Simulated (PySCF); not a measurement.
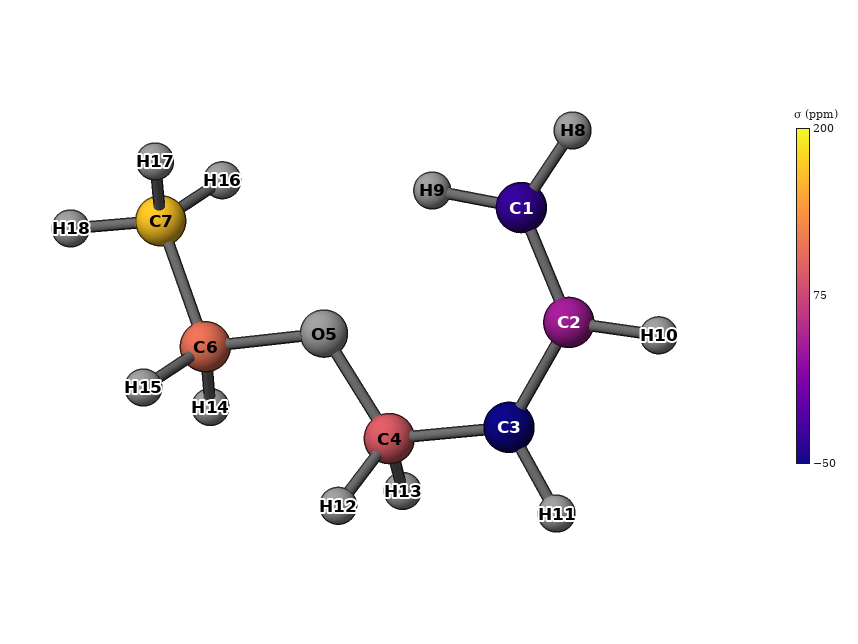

Atoms are coloured by their isotropic NMR shieldings (C only, the others grey). State: charge +1, singlet. The computed structure is the end point of a GFN2-xTB optimisation. No frequency run is at hand to confirm it as a minimum. Properties computed with GIAO PBE0/pcSseg-1 NMR shielding, non-relativistic, gas phase (PySCF 2.14.0).

Give the isotropic NMR shieldings of the C atoms atom by atom.

```tsv
atom	σ (ppm)
C1	−32.2
C2	39.9
C3	−49.1
C4	93.9
C6	111.1
C7	169.4
```

Time and hardware: the PBE0/pcSseg-1 NMR shielding run behind this (18 atoms in its input) needed 25 s (wall time) on one thread of Arm Neoverse V1, with a peak memory of 0.85 GiB. The host was shared with other jobs, which can slow a run.
